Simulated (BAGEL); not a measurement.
# BCNClOF (SMILES O=C=NB(F)Cl): HF/3-21G (density fitting with qzvpp-jkfit)

What is the vertical ionisation energy of BCNClOF at HF/3-21G (density fitting with qzvpp-jkfit)? 

The results are computed with BAGEL 1.2.2.

## Step 1: The molecule

BCNClOF has 6 atoms, charge 0, and is taken as a singlet. SMILES: `O=C=NB(F)Cl`. The coordinates come from a PBE0-D4/def2-TZVP relaxation. This is one conformer, not always the lowest.

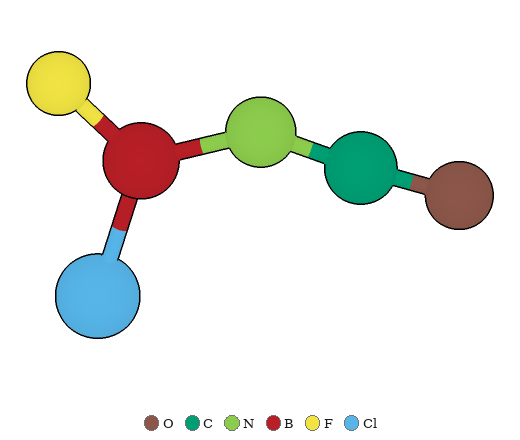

Viewed from a chosen angle; oxygen brown, carbon teal, nitrogen green, boron red, fluorine yellow, chlorine blue.

## Step 2: A single-point energy at HF/3-21G (density fitting with qzvpp-jkfit)

Input file input.json:

```json
{ "bagel": [

{
  "title": "molecule",
  "basis": "3-21g",
  "df_basis": "qzvpp-jkfit",
  "angstrom": "true",
  "geometry": [
    { "atom": "O", "xyz": [   -1.302300,   -2.201900,    0.522300 ] },
    { "atom": "C", "xyz": [   -0.638500,   -1.256000,    0.487600 ] },
    { "atom": "N", "xyz": [    0.081500,   -0.292400,    0.538600 ] },
    { "atom": "B", "xyz": [    0.530100,    0.836400,   -0.179100 ] },
    { "atom": "F", "xyz": [    1.398800,    1.646900,    0.382500 ] },
    { "atom": "Cl", "xyz": [   -0.027600,    1.203000,   -1.798000 ] }
  ]
},
{ "title": "hf" },
{ "title": "print", "file": "orbitals.molden", "orbitals": "true" }

]}
```

Launch:

```
BAGEL_NUM_THREADS=1 BAGEL input.json > input.out
```

What it wrote:

```text
* using 1 threads per process

  ===============================================================
  ===============================================================

  *** Geometry ***

  { "atom" : "O", "xyz" : [     -2.460990,     -4.160988,      0.987004 ] },
  { "atom" : "C", "xyz" : [     -1.206590,     -2.373496,      0.921430 ] },
  { "atom" : "N", "xyz" : [      0.154013,     -0.552556,      1.017806 ] },
  { "atom" : "B", "xyz" : [      1.001744,      1.580567,     -0.338450 ] },
  { "atom" : "F", "xyz" : [      2.643349,      3.112190,      0.722820 ] },
  { "atom" : "Cl", "xyz" : [     -0.052156,      2.273341,     -3.397728 ] },

  Number of auxiliary basis functions:      509

  Since a DF basis is specified, we compute 2- and 3-index integrals:
    o Being stored without compression. Storage requirement is 0.014 GB

  Number of basis functions:       58
  Number of electrons      :       52

    * METHOD: MOLECULE                             0.21

  *** RHF ***

  === Nuclear Repulsion ===
   238.3272797737

      * DIIS with orbital gradients will be used.

  === RHF iteration (3-21g) ===
      0       -746.95035313          0.02696074           0.05
      1       -747.07710916          0.01793010           0.04
      2       -747.14115135          0.00256297           0.04
      3       -747.14261100          0.00116284           0.04
      4       -747.14297544          0.00015395           0.04
      5       -747.14298621          0.00004452           0.04
      6       -747.14298737          0.00001672           0.04
      7       -747.14298757          0.00000646           0.04
      8       -747.14298758          0.00000269           0.04
      9       -747.14298759          0.00000158           0.04
     10       -747.14298759          0.00000098           0.04
     11       -747.14298759          0.00000038           0.04
     12       -747.14298759          0.00000020           0.04
     13       -747.14298759          0.00000008           0.04
     14       -747.14298759          0.00000003           0.04
     15       -747.14298759          0.00000002           0.04
     16       -747.14298759          0.00000001           0.04
    * SCF iteration converged.

    * Permanent dipole moment:
           (    0.067669,     0.198137,    -0.147735) a.u.

    * METHOD: HF                                   0.87

    * METHOD: PRINT                                0.01

  ===============================================================
```

It took 1.2 s on 1 thread of Intel Xeon 6975P-C (Granite Rapids), shared host; peak memory 0.097 GiB.

## Step 3: The doublet cation, same level

Input file job.json:

```json
{ "bagel": [

{
  "title": "molecule",
  "basis": "3-21g",
  "df_basis": "qzvpp-jkfit",
  "angstrom": "true",
  "geometry": [
    { "atom": "O", "xyz": [      -1.302300,      -2.201900,       0.522300 ] },
    { "atom": "C", "xyz": [      -0.638500,      -1.256000,       0.487600 ] },
    { "atom": "N", "xyz": [       0.081500,      -0.292400,       0.538600 ] },
    { "atom": "B", "xyz": [       0.530100,       0.836400,      -0.179100 ] },
    { "atom": "F", "xyz": [       1.398800,       1.646900,       0.382500 ] },
    { "atom": "Cl", "xyz": [      -0.027600,       1.203000,      -1.798000 ] }
  ]
},

{ "title": "uhf", "charge": 1, "nopen": 1 },

{ "title": "print", "file": "orbitals.molden", "orbitals": "true" }

]}
```

Launch:

```
BAGEL_NUM_THREADS=1 BAGEL job.json > job.out
```

What it wrote:

```text
* using 1 threads per process

  ===============================================================
  ===============================================================

  *** Geometry ***

  { "atom" : "O", "xyz" : [     -2.460990,     -4.160988,      0.987004 ] },
  { "atom" : "C", "xyz" : [     -1.206590,     -2.373496,      0.921430 ] },
  { "atom" : "N", "xyz" : [      0.154013,     -0.552556,      1.017806 ] },
  { "atom" : "B", "xyz" : [      1.001744,      1.580567,     -0.338450 ] },
  { "atom" : "F", "xyz" : [      2.643349,      3.112190,      0.722820 ] },
  { "atom" : "Cl", "xyz" : [     -0.052156,      2.273341,     -3.397728 ] },

  Number of auxiliary basis functions:      509

  Since a DF basis is specified, we compute 2- and 3-index integrals:
    o Being stored without compression. Storage requirement is 0.014 GB

  Number of basis functions:       58
  Number of electrons      :       52

    * METHOD: MOLECULE                             0.19

  *** Open-shell HF ***

  === Nuclear Repulsion ===
   238.3272797737

      * DIIS with orbital gradients will be used.

  === UHF iteration (3-21g) ===
      0       -746.49276924          0.05295875           0.11
      1       -746.60666841          0.04524035           0.10
      2       -746.63489167          0.03986041           0.10
      3       -746.72174818          0.00338453           0.10
      4       -746.72542251          0.00200092           0.09
      5       -746.72933703          0.00161586           0.08
      6       -746.73476754          0.00112990           0.08
      7       -746.73748830          0.00078758           0.08
      8       -746.73845554          0.00047852           0.09
      9       -746.73883989          0.00029499           0.09
     10       -746.73895134          0.00024058           0.09
     11       -746.73896862          0.00008715           0.09
     12       -746.73897702          0.00003767           0.09
     13       -746.73897806          0.00002073           0.09
     14       -746.73897855          0.00000914           0.09
     15       -746.73897863          0.00000481           0.09
     16       -746.73897866          0.00000230           0.09
     17       -746.73897866          0.00000094           0.10
     18       -746.73897866          0.00000050           0.10
     19       -746.73897866          0.00000025           0.11
     20       -746.73897866          0.00000015           0.09
     21       -746.73897866          0.00000012           0.09
     22       -746.73897866          0.00000007           0.09
     23       -746.73897866          0.00000004           0.09
     24       -746.73897866          0.00000002           0.10
     25       -746.73897866          0.00000001           0.10
     26       -746.73897866          0.00000001           0.10
    * SCF iteration converged.

    * S^2 (UHF) is 0.9351

    * Permanent dipole moment:
           (    0.753049,     1.939363,    -1.268152) a.u.

    * METHOD: UHF                                  2.63

    * METHOD: PRINT                                0.01

  ===============================================================
```

Run time: 3 s. Hardware: 1 thread of Intel Xeon 6975P-C (Granite Rapids), shared host; peak memory 0.097 GiB.

## Step 4: Summary of results

At HF/3-21G (density fitting with qzvpp-jkfit):

| quantity | value |
| --- | --- |
| singlet BCNClOF: total energy | -747.14299 Eh |
| singlet BCNClOF: dipole moment | 0.65 D |
| singlet BCNClOF: HOMO energy | -12.75 eV |
| singlet BCNClOF: LUMO energy | 2.55 eV |
| singlet BCNClOF: HOMO–LUMO gap | 15.30 eV |
| doublet cation: total energy | -746.73898 Eh |
| doublet cation: ⟨S²⟩ | 0.935 |
| vertical ionisation energy (to the doublet cation) | 10.994 eV |

**Reading.** The vertical ionisation energy comes to 10.99 eV (1061 kJ/mol). −ε(HOMO) before ionisation, 12.75 eV, is 1.76 eV above this ionisation energy. ⟨S²⟩ (doublet cation) is 0.94 where a pure doublet has 0.75: the reference is spin-contaminated.
